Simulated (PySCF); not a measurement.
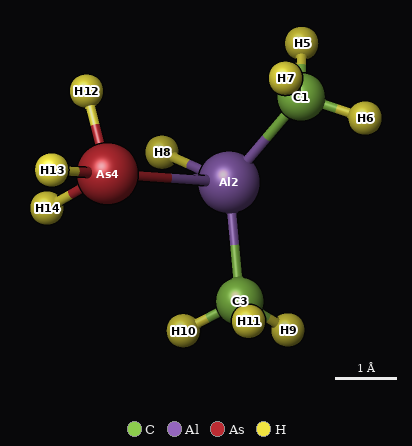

Figure 1. The starting structure (ball-and-stick view, seen at a tilt; atoms are numbered from 1 in the order of the input). Sticks mark near contacts. Bond lengths as drawn: Al–As 2.77 Å, Al–C 1.99 to 2.00 Å, Al–H 1.58 Å, As–H 1.45 to 1.48 Å and C–H 1.08 to 1.12 Å.

**Geometry relaxation of C2H10AlAs**

- system: C2H10AlAs
- method: PBE0-D3(BJ)/def2-SVP geometry optimisation, gas phase (PySCF 2.14.0)

### Log
```
step   0  E = -2559.61138541  max force = 0.023700
step   1  E = -2559.62104891  max force = 0.009661
step   2  E = -2559.62376072  max force = 0.010955
step   3  E = -2559.62700226  max force = 0.006350
step   4  E = -2559.62772238  max force = 0.005884
step   5  E = -2559.62873839  max force = 0.003367
step   6  E = -2559.62911728  max force = 0.002838
step   7  E = -2559.62932241  max force = 0.001638
step   8  E = -2559.62948705  max force = 0.001851
step   9  E = -2559.62955617  max force = 0.001581
step  10  E = -2559.62963132  max force = 0.001085
step  11  E = -2559.62965913  max force = 0.000576
step  12  E = -2559.62967575  max force = 0.000645
step  13  E = -2559.62968878  max force = 0.000689
step  14  E = -2559.62971443  max force = 0.000914
step  15  E = -2559.62977341  max force = 0.001158
step  16  E = -2559.62990857  max force = 0.002330
step  17  E = -2559.63010496  max force = 0.002014
step  18  E = -2559.63052894  max force = 0.002062
step  19  E = -2559.63062045  max force = 0.001275
step  20  E = -2559.63066670  max force = 0.000685
step  21  E = -2559.63068928  max force = 0.000472
step  22  E = -2559.63071436  max force = 0.000570
step  23  E = -2559.63074929  max force = 0.001279
step  24  E = -2559.63077693  max force = 0.001381
step  25  E = -2559.63079763  max force = 0.000688
step  26  E = -2559.63080577  max force = 0.000270
optimisation converged
```

### Trajectory as extended XYZ (Å, eV, eV/Å), 7 of the 27 frames kept, from step=0 to step=26
```
14
Properties=species:S:1:pos:R:3:forces:R:3 step=0 energy=-69650.57347
C    -1.4741   -1.5603   -0.1509   -1.1191   1.0375  -0.4522
Al   -0.5801    0.1802   -0.5694   -0.4175  -0.0122   0.5282
C    -0.7331    1.9216    0.3877    0.7953  -0.4682   0.6791
As    1.9300   -0.3905    0.4590   -1.2187  -0.0649  -0.0613
H    -1.6747   -2.1317   -1.0739    0.1642  -0.0024   0.0102
H    -2.4794   -1.3917    0.3117    0.4696  -0.0771  -0.0765
H    -0.9123   -2.1860    0.5230    0.4507  -0.4937   0.5212
H     0.1702    0.2515   -1.9634    0.1887  -0.0176  -0.2235
H    -1.6690    2.4568    0.3176   -0.7569   0.2982  -0.2181
H     0.0554    2.6149    0.0398   -0.0679  -0.0832  -0.1261
H    -0.5464    1.8083    1.4849   -0.1251  -0.0960  -0.4220
H     2.1460   -1.4452   -0.5527    0.0722  -0.6832  -0.5606
H     3.1579   -0.7442    1.1512    0.9758  -0.3026   1.0573
H     2.6026    0.6011   -0.3723    0.5889   0.9654  -0.6557
14
Properties=species:S:1:pos:R:3:forces:R:3 step=4 energy=-69651.01802
C    -1.5626   -1.4163   -0.1005    0.0841  -0.1025   0.0298
Al   -0.5430    0.2020   -0.5672    0.3025  -0.0483   0.0108
C    -0.8190    1.8639    0.4469    0.0047  -0.0145  -0.0522
As    2.1064   -0.4542    0.1164   -0.1194   0.0275  -0.1518
H    -1.8068   -2.0341   -0.9801   -0.0435   0.0360  -0.0028
H    -2.5018   -1.1600    0.4155   -0.0504  -0.0053  -0.0242
H    -1.0001   -2.0697    0.5893   -0.0057   0.0151   0.0154
H     0.2015    0.2712   -1.9978   -0.0993   0.0261  -0.0364
H    -1.8397    2.2468    0.2672    0.0096   0.0068   0.0215
H    -0.1192    2.6671    0.1645    0.0028  -0.0002   0.0410
H    -0.7315    1.6893    1.5321   -0.0131   0.0496   0.0162
H     2.5920   -1.6033   -0.7457   -0.0223   0.0247   0.0458
H     2.9626   -0.7903    1.3235   -0.0168   0.0010   0.0423
H     3.0540    0.5725   -0.4715   -0.0333  -0.0159   0.0447
14
Properties=species:S:1:pos:R:3:forces:R:3 step=9 energy=-69651.06792
C    -1.4804   -1.4357   -0.1046    0.0400  -0.0466  -0.0171
Al   -0.4986    0.1993   -0.6351   -0.0697   0.0253  -0.0413
C    -0.7158    1.8436    0.4368    0.0342   0.0220  -0.0117
As    1.9996   -0.4359    0.0328    0.0633   0.0044  -0.0813
H    -1.7898   -2.0251   -0.9837   -0.0093   0.0051   0.0116
H    -2.3928   -1.1694    0.4550   -0.0242   0.0016  -0.0029
H    -0.9069   -2.1175    0.5465    0.0064   0.0128   0.0166
H    -0.0716    0.3656   -2.1797    0.0069  -0.0040   0.0095
H    -1.7382    2.2384    0.2943    0.0041  -0.0069   0.0024
H    -0.0255    2.6505    0.1383    0.0000  -0.0104   0.0228
H    -0.5949    1.6742    1.5200   -0.0064   0.0094   0.0062
H     2.6463   -1.6254   -0.6421   -0.0274  -0.0115   0.0278
H     2.4780   -0.7364    1.4356    0.0086  -0.0109   0.0289
H     3.0835    0.5585   -0.3214   -0.0263   0.0095   0.0285
14
Properties=species:S:1:pos:R:3:forces:R:3 step=13 energy=-69651.07153
C    -1.4609   -1.4282   -0.1109   -0.0199   0.0194  -0.0008
Al   -0.5317    0.2247   -0.6894    0.0355  -0.0062   0.0160
C    -0.6733    1.8523    0.4243   -0.0188   0.0002   0.0101
As    1.9688   -0.4458   -0.0003   -0.0172  -0.0077   0.0330
H    -1.7403   -2.0694   -0.9627    0.0196  -0.0102  -0.0008
H    -2.3915   -1.1758    0.4268    0.0026   0.0022  -0.0076
H    -0.8669   -2.0499    0.5810   -0.0070  -0.0017   0.0069
H    -0.1649    0.4037   -2.2444   -0.0157   0.0050  -0.0062
H    -1.6734    2.3028    0.2894    0.0038   0.0062  -0.0057
H     0.0587    2.6318    0.1553    0.0051  -0.0008  -0.0055
H    -0.5697    1.6493    1.5038    0.0011  -0.0074  -0.0035
H     2.6282   -1.6724   -0.5898    0.0096   0.0061  -0.0104
H     2.2959   -0.7514    1.4463   -0.0038  -0.0008  -0.0089
H     3.1139    0.5130   -0.2367    0.0051  -0.0042  -0.0167
14
Properties=species:S:1:pos:R:3:forces:R:3 step=17 energy=-69651.08286
C    -1.4950   -1.3378   -0.0889    0.0677  -0.0128   0.0940
Al   -0.5330    0.2799   -0.7018   -0.0204  -0.0489  -0.0679
C    -0.6031    1.8954    0.4304    0.0543   0.0667   0.0450
As    1.9082   -0.5548   -0.0387    0.1036  -0.0052   0.0392
H    -1.3921   -2.2089   -0.7560   -0.0030   0.0169  -0.0206
H    -2.5739   -1.1456    0.0375   -0.0315   0.0247  -0.0582
H    -1.1289   -1.6404    0.9090   -0.0362  -0.0334  -0.0018
H    -0.1341    0.4254   -2.2536   -0.0481   0.0257  -0.0032
H    -1.4806    2.5244    0.1982   -0.0158  -0.0508  -0.0287
H     0.2799    2.5466    0.3063   -0.0206  -0.0146   0.0040
H    -0.6780    1.6326    1.4996    0.0044   0.0260   0.0018
H     2.4659   -1.8046   -0.6848   -0.0144   0.0253  -0.0052
H     2.2304   -0.9447    1.3873   -0.0061  -0.0070   0.0237
H     3.1273    0.3174   -0.2517   -0.0338  -0.0128  -0.0222
14
Properties=species:S:1:pos:R:3:forces:R:3 step=22 energy=-69651.09944
C    -1.5288   -1.3446   -0.0875   -0.0293   0.0109  -0.0256
Al   -0.5112    0.2548   -0.6458    0.0083  -0.0113   0.0035
C    -0.5845    1.9030    0.4414   -0.0181   0.0222  -0.0086
As    1.9432   -0.5709    0.0017    0.0136  -0.0100   0.0220
H    -1.2451   -2.2525   -0.6453    0.0079  -0.0082   0.0101
H    -2.6032   -1.1804   -0.2882    0.0043  -0.0062   0.0025
H    -1.4439   -1.5643    0.9899    0.0085   0.0005  -0.0001
H    -0.1327    0.3989   -2.2033    0.0014   0.0055   0.0013
H    -1.4573    2.5059    0.1322   -0.0008  -0.0033   0.0071
H     0.2974    2.5521    0.3090    0.0007  -0.0006  -0.0046
H    -0.7024    1.7082    1.5204    0.0128  -0.0126  -0.0006
H     2.5007   -1.8048   -0.6714   -0.0027   0.0011  -0.0075
H     2.3362   -0.9523    1.4129   -0.0071   0.0083   0.0034
H     3.1245    0.3319   -0.2732    0.0006   0.0037  -0.0028
14
Properties=species:S:1:pos:R:3:forces:R:3 step=26 energy=-69651.10192
C    -1.5089   -1.3853   -0.1452    0.0113  -0.0071   0.0033
Al   -0.5036    0.2293   -0.6796    0.0012   0.0139   0.0010
C    -0.6239    1.8707    0.4166   -0.0013  -0.0009  -0.0013
As    1.9486   -0.5139    0.0648   -0.0009   0.0042  -0.0031
H    -1.1544   -2.3009   -0.6474   -0.0021   0.0005  -0.0013
H    -2.5728   -1.2708   -0.4195   -0.0009   0.0008  -0.0015
H    -1.4838   -1.5653    0.9429   -0.0023   0.0013   0.0001
H    -0.0850    0.3860   -2.2252    0.0000  -0.0008   0.0003
H    -1.5564    2.4130    0.1783   -0.0025  -0.0034   0.0010
H     0.2013    2.5781    0.2289   -0.0017   0.0007  -0.0005
H    -0.6503    1.6616    1.4994    0.0010   0.0020   0.0007
H     2.5970   -1.7395   -0.5384   -0.0009  -0.0022   0.0049
H     2.2912   -0.8179    1.5073   -0.0007  -0.0083  -0.0014
H     3.0939    0.4397   -0.1905   -0.0003  -0.0005  -0.0023
```

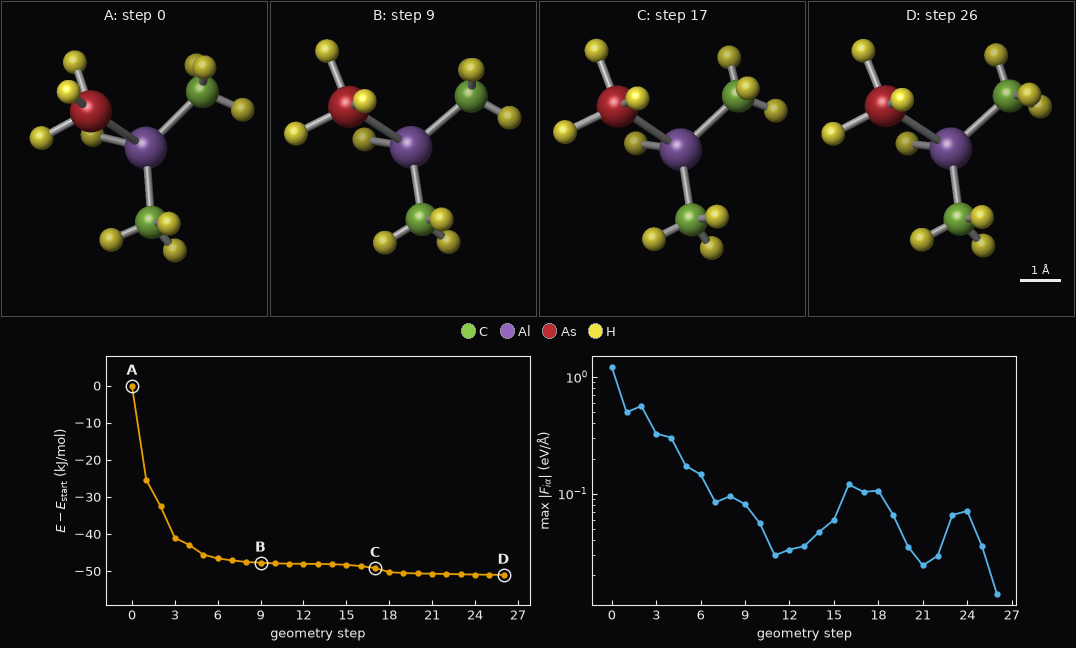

Figure 2. Frames of the relaxation (ball-and-stick view, seen at a tilt) above the curves, on which the letters mark them (steps are counted from 0).

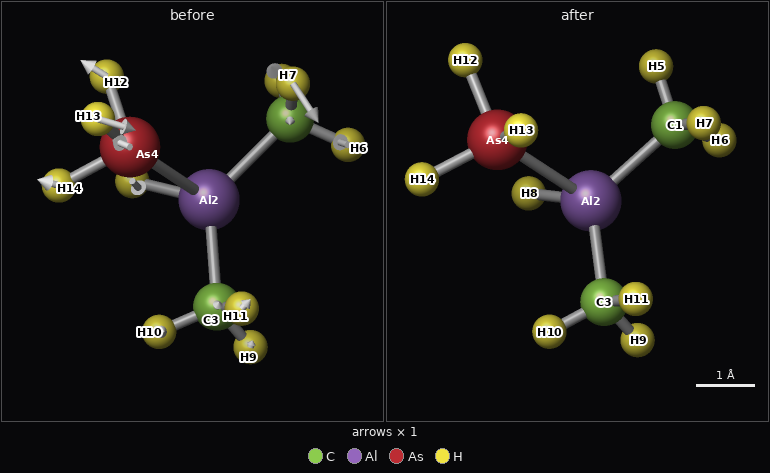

Figure 3. Before (left) and after (right) the relaxation, at one scale (ball-and-stick view, seen at a tilt). The white arrows give the displacements, at true length. Over 26 geometry steps the energy falls by 51.0 kJ/mol. Largest force component: 1.2 eV/Å at the start, 0.014 eV/Å at the end. The atom that moves furthest after the best rigid fit is H7 (0.84 Å). Largest moves by element: H 0.84 Å, As 0.56 Å, C 0.15 Å, Al 0.08 Å. Distances before and after: Al2–As4 2.772 → 2.668 Å, As4–H13 1.453 → 1.513 Å, As4–H14 1.458 → 1.512 Å, As4–H12 1.477 → 1.512 Å. Among the angles that change: Al2–As4–H13 172.7° → 122.0°, Al2–As4–H12 91.4° → 120.6°, Al2–As4–H14 93.8° → 118.3°. (Atoms are counted from 1 in the order of the input.)

The run was set up as follows.

### Input file
```
{"job": {"xc": "PBE0", "basis": "def2-SVP", "d3": "d3bj", "grid": 1, "shake": 0.01, "kind": "geom"}, "charge": 0, "multiplicity": 1}
C     -1.474140    -1.560290    -0.150910
Al    -0.580100     0.180230    -0.569430
C     -0.733140     1.921620     0.387660
As     1.930030    -0.390460     0.459020
H     -1.674700    -2.131670    -1.073890
H     -2.479400    -1.391680     0.311710
H     -0.912330    -2.186040     0.522990
H      0.170170     0.251510    -1.963410
H     -1.669010     2.456800     0.317570
H      0.055350     2.614910     0.039820
H     -0.546440     1.808290     1.484860
H      2.146000    -1.445190    -0.552680
H      3.157910    -0.744210     1.151200
H      2.602640     0.601090    -0.372270
```

The first line tells a small driver script what to run in PySCF; the rest is the geometry in Å.

Launched with:
```bash
OMP_NUM_THREADS=1 python <driver script> task.json out
```

### Summary

| quantity | value |
| --- | --- |
| outcome | converged |
| total energy | −2559.630806 hartree |
| dipole moment | 3.48 D |
| point group | C1 |
| hardware | 1 CPU thread, shared host |
| wall time | 5.1 min |
| peak memory | 0.54 GiB |

Hardware: one thread of Arm Neoverse N1. The machine was shared with other jobs.
